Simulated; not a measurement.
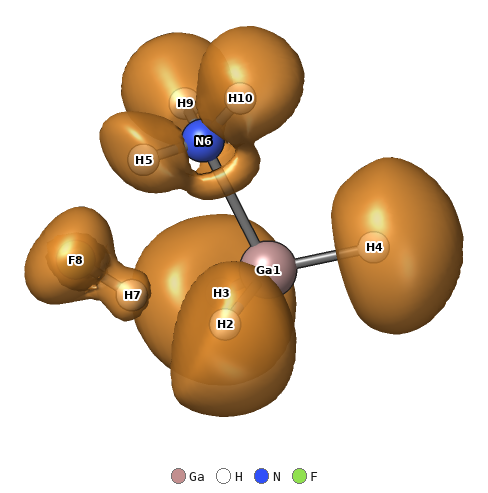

GaH6N···HF. Isosurface of the ELF at 0.8 (orange), seen at a tilt. Core shells and regions of very low density are left out.

These are results of RKS BLYP/def2-SVP, not measurements.

```csv
atom,x (Å),y (Å),z (Å)
Ga,-0.5638,-0.2547,-1.1194
H,0.1852,1.1944,-1.2396
H,0.3102,-1.4775,-1.6177
H,-2.1362,-0.1796,-1.2987
H,0.5551,0.1053,1.2108
N,-0.3136,-0.4330,1.0231
H,1.3087,1.2873,-0.3198
F,1.9074,1.1828,0.4411
H,-0.1738,-1.4011,1.3438
H,-1.0794,-0.0238,1.5763
```

**Where are the electrons localised?**

The surface consists of three regions around hydrogen nuclei, one joined region spread over several atoms (F, H), in which their bonds and any lone pairs are merged and one joined region spread over several atoms (H, N), in which their bonds and any lone pairs are merged.

Values along some short contacts:
H2···H7 (1.46 Å): the ELF dips to about 0.30 between them. Ga–N (2.16 Å): the ELF peaks at about 0.95 in the valence shell of N, 0.7 Å from its nucleus, and is about 0.30 at the midpoint.

Timing: the BLYP/def2-SVP relaxation behind this (10 atoms in its input) took 17 s of wall time on 2 threads of Arm Neoverse V1, with a peak memory of 0.13 GiB. Command: `dft run input.yaml --threads 2 --pin off --max-ram 3072MiB --backend cpu --events-out ev --progress --plain --runs-dir out`. The host was shared, and the program was a development build.
